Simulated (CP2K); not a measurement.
# C2H6FNSn (SMILES [F][SnH]1[CH2]N[CH2]1): PM6

Aim: the vertical singlet–triplet gap of C2H6FNSn at PM6, from 2 runs. 

Program for the calculation: CP2K 2026.2.

1 further run of the same task is left out (set aside as unsound or not needed).

**1. The structure to begin with**

C2H6FNSn: 11 atoms, total charge 0, spin state singlet. SMILES: `[F][SnH]1[CH2]N[CH2]1`. Geometry: a rough force-field guess.

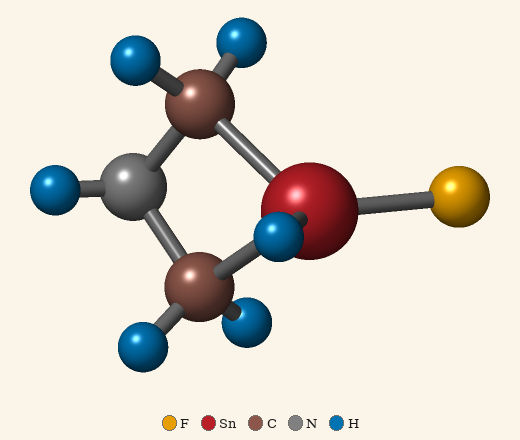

Viewed from a chosen angle; fluorine amber, tin red, carbon brown, nitrogen grey, hydrogen blue.

**2. A single-point energy at PM6**

File gas.inp:

```
&FORCE_EVAL
  METHOD QS
  &DFT
    &QS
      METHOD PM6
      EPS_DEFAULT 1.0E-10
      &SE
        &COULOMB
          CUTOFF [angstrom] 50
          RC_RANGE [angstrom] 0
        &END COULOMB
        &EXCHANGE
          CUTOFF [angstrom] 50
          RC_RANGE [angstrom] 0
        &END EXCHANGE
      &END SE
    &END QS
    &POISSON
      PERIODIC NONE
      POISSON_SOLVER ANALYTIC
    &END POISSON
    &SCF
      SCF_GUESS ATOMIC
      EPS_SCF 1.0E-07
      MAX_SCF 100
      ADDED_MOS 8
      &DIAGONALIZATION
        ALGORITHM STANDARD
      &END DIAGONALIZATION
      &MIXING
        METHOD DIRECT_P_MIXING
        ALPHA 0.4
      &END MIXING
    &END SCF
    &PRINT
      &MOMENTS
        PERIODIC F
        REFERENCE COM
        MAX_MOMENT 1
      &END MOMENTS
      &MO ON
        ENERGIES T
        OCCUPATION_NUMBERS T
        NDIGITS 6
        &EACH
          QS_SCF 0
        &END EACH
        ADD_LAST NUMERIC
      &END MO
      &HIRSHFELD OFF
      &END HIRSHFELD
    &END PRINT
  &END DFT
  &SUBSYS
    &CELL
      ABC 16.9 16 15.7
      PERIODIC NONE
    &END CELL
    &COORD
      F     -2.867300    -0.163400    -0.029600
      Sn    -1.196400     0.655000     0.407200
      C      0.263600    -0.818900     0.781600
      N      1.144200    -0.704300    -0.444400
      C      0.279100     0.313600    -1.119200
      H     -1.063800     2.170200     1.305600
      H     -0.128600    -1.828400     0.887400
      H      0.942100    -0.546600     1.685100
      H      2.012400    -0.295300    -0.165900
      H     -0.182800    -0.077600    -2.004800
      H      0.863000     1.238600    -1.282500
    &END COORD
    &TOPOLOGY
      &CENTER_COORDINATES
      &END CENTER_COORDINATES
    &END TOPOLOGY
  &END SUBSYS
&END FORCE_EVAL

&GLOBAL
  PROJECT_NAME gas
  RUN_TYPE ENERGY
  PRINT_LEVEL MEDIUM
&END GLOBAL
```

The run is started by

```sh
$ OMP_NUM_THREADS=1 cp2k.psmp gas.inp > gas.out
```

Log:

```text
CP2K| version string:                                       CP2K version 2026.2
 CP2K| Input file name                                                   gas.inp

 GLOBAL| Basis set file name                                           BASIS_SET
 GLOBAL| Potential file name                                           POTENTIAL
 GLOBAL| Coordinate file name                                      __STD_INPUT__
 GLOBAL| Method name                                                        CP2K
 GLOBAL| Project name                                                        gas
 GLOBAL| Run type                                                         ENERGY
 GLOBAL| FFT library                                                       FFTW3
 GLOBAL| Diagonalization library                                       ScaLAPACK
 GLOBAL| Global print level                                               MEDIUM
 GLOBAL| Total number of message passing processes                             1
 GLOBAL| Number of threads for this process                                    1
 GLOBAL| CPU model name                          AMD EPYC 7R43 64-Core Processor

 CELL| Volume [angstrom^3]:                                          4245.280000
 CELL| Vector a [angstrom]:      16.900     0.000     0.000   |a| =    16.900000
 CELL| Vector b [angstrom]:       0.000    16.000     0.000   |b| =    16.000000
 CELL| Vector c [angstrom]:       0.000     0.000    15.700   |c| =    15.700000
 CELL| Angle (b,c), alpha [degree]:                                    90.000000
 CELL| Angle (a,c), beta  [degree]:                                    90.000000
 CELL| Angle (a,b), gamma [degree]:                                    90.000000
 CELL| Numerically orthorhombic:                                             YES
 CELL| Periodicity                                                          NONE

 GENERATE|  Preliminary Number of Bonds generated:                             0
 GENERATE|  Achieved consistency in connectivity generation.

                                   2008 - 2015

 SEMIEMPIRICAL|                             Coulomb Integral cutoff/taper values
 SEMIEMPIRICAL| Cutoff [a.u.]                                             94.486
 SEMIEMPIRICAL| Taper  [a.u.]                                             94.486
 SEMIEMPIRICAL| Range  [a.u.]                                              0.000

 SEMIEMPIRICAL|                            Exchange Integral cutoff/taper values
 SEMIEMPIRICAL| Cutoff [a.u.]                                             94.486
 SEMIEMPIRICAL| Taper  [a.u.]                                             94.486
 SEMIEMPIRICAL| Range  [a.u.]                                              0.000

 ATOMIC KIND INFORMATION

  1. Atomic kind: F                                     Number of atoms:       1

     Orbital Basis Set                                           Fluorine_STO-6G

       Number of orbital shell sets:                                           2
       Number of orbital shells:                                               2
       Number of primitive Cartesian functions:                               12
       Number of Cartesian basis functions:                                    4
       Number of spherical basis functions:                                    4
       Norm type:                                                              2

     AE Potential information for                                       Fluorine
       Gaussian exponent of the core charge distribution:               3.858025
       Electronic configuration (s p d ...):                       2   5   0   0

  2. Atomic kind: Sn                                    Number of atoms:       1

     Orbital Basis Set                                                Tin_STO-6G

       Number of orbital shell sets:                                           2
       Number of orbital shells:                                               2
       Number of primitive Cartesian functions:                               12
       Number of Cartesian basis functions:                                    4
       Number of spherical basis functions:                                    4
       Norm type:                                                              2

     AE Potential information for                                            Tin
       Gaussian exponent of the core charge distribution:               1.005986
       Electronic configuration (s p d ...):                       2   2   0   0

  3. Atomic kind: C                                     Number of atoms:       2

     Orbital Basis Set                                             Carbon_STO-6G

       Number of orbital shell sets:                                           2
       Number of orbital shells:                                               2
       Number of primitive Cartesian functions:                               12
       Number of Cartesian basis functions:                                    4
       Number of spherical basis functions:                                    4
       Norm type:                                                              2

     AE Potential information for                                         Carbon
       Gaussian exponent of the core charge distribution:               3.373250
       Electronic configuration (s p d ...):                       2   2   0   0

  4. Atomic kind: N                                     Number of atoms:       1

     Orbital Basis Set                                           Nitrogen_STO-6G

       Number of orbital shell sets:                                           2
       Number of orbital shells:                                               2
       Number of primitive Cartesian functions:                               12
       Number of Cartesian basis functions:                                    4
       Number of spherical basis functions:                                    4
       Norm type:                                                              2

     AE Potential information for                                       Nitrogen
       Gaussian exponent of the core charge distribution:               3.555556
       Electronic configuration (s p d ...):                       2   3   0   0

  5. Atomic kind: H                                     Number of atoms:       6

     Orbital Basis Set                                           Hydrogen_STO-6G

       Number of orbital shell sets:                                           1
       Number of orbital shells:                                               1
       Number of primitive Cartesian functions:                                6
       Number of Cartesian basis functions:                                    1
       Number of spherical basis functions:                                    1
       Norm type:                                                              2

     AE Potential information for                                       Hydrogen
       Gaussian exponent of the core charge distribution:              12.500000
       Electronic configuration (s p d ...):                       1   0   0   0

 MOLECULE KIND INFORMATION

 All atoms are their own molecule, skipping detailed information

 TOTAL NUMBERS AND MAXIMUM NUMBERS

  Total number of            - Atomic kinds:                                   5
                             - Atoms:                                         11
                             - Shell sets:                                    16
                             - Shells:                                        16
                             - Primitive Cartesian functions:                 96
                             - Cartesian basis functions:                     26
                             - Spherical basis functions:                     26

  Maximum angular momentum of the orbital basis functions:                     1

 MODULE QUICKSTEP: ATOMIC COORDINATES IN ANGSTROM

   Atom Kind Element         X             Y             Z       Z(eff)     Mass
      1    1 F     9      6.010150      7.665700      7.980250   7.0000  18.9984
      2    2 Sn   50      7.681050      8.484100      8.417050   4.0000 118.7100
      3    3 C     6      9.141050      7.010200      8.791450   4.0000  12.0107
      4    4 N     7     10.021650      7.124800      7.565450   5.0000  14.0067
      5    3 C     6      9.156550      8.142700      6.890650   4.0000  12.0107
      6    5 H     1      7.813650      9.999300      9.315450   1.0000   1.0079
      7    5 H     1      8.748850      6.000700      8.897250   1.0000   1.0079
      8    5 H     1      9.819550      7.282500      9.694950   1.0000   1.0079
      9    5 H     1     10.889850      7.533800      7.843950   1.0000   1.0079
     10    5 H     1      8.694650      7.751500      6.005050   1.0000   1.0079
     11    5 H     1      9.740450      9.067700      6.727350   1.0000   1.0079

 SCF PARAMETERS         Density guess:                                    ATOMIC
                        --------------------------------------------------------
                        max_scf:                                             100
                        max_scf_history:                                       0
                        max_diis:                                              4
                        --------------------------------------------------------
                        eps_scf:                                        1.00E-07
                        eps_scf_history:                                0.00E+00
                        eps_diis:                                       1.00E-01
                        eps_eigval:                                     1.00E-05
                        --------------------------------------------------------
                        level_shift [a.u.]:                             0.000000
                        added MOs                                         8    0
                        --------------------------------------------------------
                        Mixing method:                           DIRECT_P_MIXING
                        --------------------------------------------------------
                        No outer SCF

 PW_GRID| Information for grid number                                          1
 PW_GRID| Cutoff [a.u.]                                                      1.0
 PW_GRID| spherical cutoff:                                                   NO
 PW_GRID|   Bounds   1             -7       7                Points:          15
 PW_GRID|   Bounds   2             -7       7                Points:          15
 PW_GRID|   Bounds   3             -7       7                Points:          15
 PW_GRID| Volume element (a.u.^3)   8.488         Volume (a.u.^3)     28648.5698
 PW_GRID| Grid span                                                    FULLSPACE

 POISSON| Solver                                                        ANALYTIC
 POISSON| Periodicity                                                       NONE

 Extrapolation method: initial_guess

 Number of electrons:                                                         30
 Number of occupied orbitals:                                                 15
 Number of molecular orbitals:                                                23

 Number of orbital functions:                                                 26
 Number of independent orbital functions:                                     26

 SCF WAVEFUNCTION OPTIMIZATION

  Step     Update method      Time    Convergence         Total energy    Change
  ------------------------------------------------------------------------------
     1 P_Mix/Diag. 0.40E+00    0.0     0.77217527       -31.6852052329 -3.17E+01
     2 P_Mix/Diag. 0.40E+00    0.0     0.46053903       -33.9765636812 -2.29E+00
     3 P_Mix/Diag. 0.40E+00    0.0     0.27560292       -35.6294437185 -1.65E+00
     4 P_Mix/Diag. 0.40E+00    0.0     0.16509310       -36.7295775866 -1.10E+00
     5 P_Mix/Diag. 0.40E+00    0.0     0.10569823       -37.4319375503 -7.02E-01
     6 P_Mix/Diag. 0.40E+00    0.0     0.07775523       -37.8700977849 -4.38E-01
     7 DIIS/Diag.  0.93E-02    0.0     0.10603379       -38.1398067466 -2.70E-01
     8 P_Mix/Diag. 0.40E+00    0.0     0.00391959       -38.5581469749 -4.18E-01
     9 DIIS/Diag.  0.31E-03    0.0     0.00267735       -38.5581534857 -6.51E-06
    10 DIIS/Diag.  0.80E-03    0.0     0.00097342       -38.5581691949 -1.57E-05
    11 DIIS/Diag.  0.89E-03    0.0     0.00053398       -38.5581658886  3.31E-06
    12 DIIS/Diag.  0.72E-03    0.0     0.00021016       -38.5581676183 -1.73E-06
    13 DIIS/Diag.  0.77E-03    0.0     0.00451407       -38.5581668451  7.73E-07
    14 DIIS/Diag.  0.14E-04    0.0     0.00003024       -38.5581752934 -8.45E-06
    15 DIIS/Diag.  0.79E-05    0.0     0.00003879       -38.5581753002 -6.76E-09
    16 DIIS/Diag.  0.21E-05    0.0     0.00000708       -38.5581753026 -2.48E-09
    17 DIIS/Diag.  0.50E-06    0.0     0.00000253       -38.5581753027 -8.43E-11
    18 DIIS/Diag.  0.15E-06    0.0     0.00000066       -38.5581753027 -9.12E-12
    19 DIIS/Diag.  0.76E-07    0.0     0.00000011       -38.5581753027 -5.97E-13
    20 DIIS/Diag.  0.61E-07    0.0     0.00000009       -38.5581753027 -1.42E-14

  *** SCF run converged in    20 steps ***

  Core-core repulsion energy [eV]:                           2072.82474681614576
  Core Hamiltonian energy [eV]:                             -1732.02968854412279
  Two-electron integral energy [eV]:                        -2780.03273448573736
  Electronic energy [eV]:                                   -3122.04605578699147

  Total energy [eV]:                                        -1049.22130897084571

  Atomic reference energy [eV]:                              1049.56064998613124
  Heat of formation [kcal/mol]:                                 7.82539033432441

 MO| EIGENVALUES AND OCCUPATION NUMBERS
 MO|
 MO|  Index      Eigenvalue [a.u.]        Eigenvalue [eV]             Occupation
 MO|      1              -1.400622             -38.112862               2.000000
 MO|      2              -1.116689             -30.386658               2.000000
 MO|      3              -0.824739             -22.442299               2.000000
 MO|      4              -0.795294             -21.641064               2.000000
 MO|      5              -0.608048             -16.545816               2.000000
 MO|      6              -0.594976             -16.190125               2.000000
 MO|      7              -0.539773             -14.687975               2.000000
 MO|      8              -0.538536             -14.654305               2.000000
 MO|      9              -0.536495             -14.598784               2.000000
 MO|     10              -0.497178             -13.528912               2.000000
 MO|     11              -0.482936             -13.141368               2.000000
 MO|     12              -0.469982             -12.788850               2.000000
 MO|     13              -0.424158             -11.541920               2.000000
 MO|     14              -0.340019              -9.252395               2.000000
 MO|     15              -0.316739              -8.618901               2.000000
 MO|     16              -0.001235              -0.033607               0.000000
 MO|     17               0.052407               1.426068               0.000000
 MO|     18               0.098624               2.683688               0.000000
 MO|     19               0.123736               3.367028               0.000000
 MO|     20               0.153035               4.164293               0.000000
 MO|     21               0.175669               4.780188               0.000000
 MO|     22               0.201422               5.480981               0.000000
 MO|     23               0.217435               5.916700               0.000000
 MO| Sum:                                                              30.000000
 MO| E(Fermi):           -0.316739 a.u.         -8.618901 eV
 MO| Band gap:            0.315504 a.u.          8.585293 eV

 POPULATION ANALYSIS

  # Atom   Element   Kind        Atomic population                    Net charge
       1      F         1                 7.503457                     -0.503457
       2      Sn        2                 2.876065                      1.123935
       3      C         3                 4.531901                     -0.531901
       5      C         3                 4.524999                     -0.524999
       4      N         4                 5.288819                     -0.288819
       6      H         5                 1.050040                     -0.050040
       7      H         5                 0.831935                      0.168065
       8      H         5                 0.872071                      0.127929
       9      H         5                 0.815027                      0.184973
      10      H         5                 0.832894                      0.167106
      11      H         5                 0.872790                      0.127210
 # Total charge                          30.000000                     -0.000000

 SE_DIPOLE| Dipole type                                             non-periodic
 SE_DIPOLE| Moment [a.u.]          -0.19126398      -1.70825123      -1.06231966
 SE_DIPOLE| Moment [Debye]         -0.48614451      -4.34194113      -2.70014699
 SE_DIPOLE| Derivative [a.u.]       0.00000000       0.00000000       0.00000000

 ENERGY| Total FORCE_EVAL ( QS ) energy [hartree]            -38.558175302725253

 MEMORY| Estimated peak process memory [MiB]                                 188

 -------------------------------------------------------------------------------
 ----                             MULTIGRID INFO                            ----
 -------------------------------------------------------------------------------
 total grid count     :          2970              cutoff [a.u.]            1.00

 -------------------------------------------------------------------------------
 -                                                                             -
 -                                T I M I N G                                  -
 -                                                                             -
 -------------------------------------------------------------------------------
 SUBROUTINE                       CALLS  ASD         SELF TIME        TOTAL TIME
                                MAXIMUM       AVERAGE  MAXIMUM  AVERAGE  MAXIMUM
 CP2K                                 1  1.0    0.006    0.006    0.066    0.066
 qs_energies                          1  2.0    0.000    0.000    0.051    0.051
 scf_env_do_scf                       1  3.0    0.000    0.000    0.048    0.048
 scf_env_do_scf_inner_loop           20  4.0    0.001    0.001    0.048    0.048
 qs_scf_new_mos                      20  5.0    0.000    0.000    0.035    0.035
 calculate_dm_sparse                 20  6.0    0.000    0.000    0.020    0.020
 cp_dbcsr_plus_fm_fm_t               20  7.0    0.000    0.000    0.019    0.019
 dbcsr_multiply_generic              20  8.0    0.001    0.001    0.015    0.015
 qs_ks_update_qs_env                 20  5.0    0.000    0.000    0.010    0.010
 rebuild_ks_matrix                   20  6.0    0.000    0.000    0.009    0.009
 build_se_fock_matrix                20  7.0    0.000    0.000    0.009    0.009
 make_m2s                            40  9.0    0.000    0.000    0.008    0.008
 qs_init_subsys                       1  2.0    0.001    0.001    0.008    0.008
 build_fock_matrix_coulomb           20  8.0    0.002    0.002    0.007    0.007
 eigensolver_simple                  20  6.0    0.001    0.001    0.006    0.006
 -------------------------------------------------------------------------------

 -------------------------------------------------------------------------------
```

It took 1.3 s on 1 thread of AMD EPYC 7R43 (Zen 3), shared host; peak memory 0.18 GiB.

(Continued in part 2 of 2.)
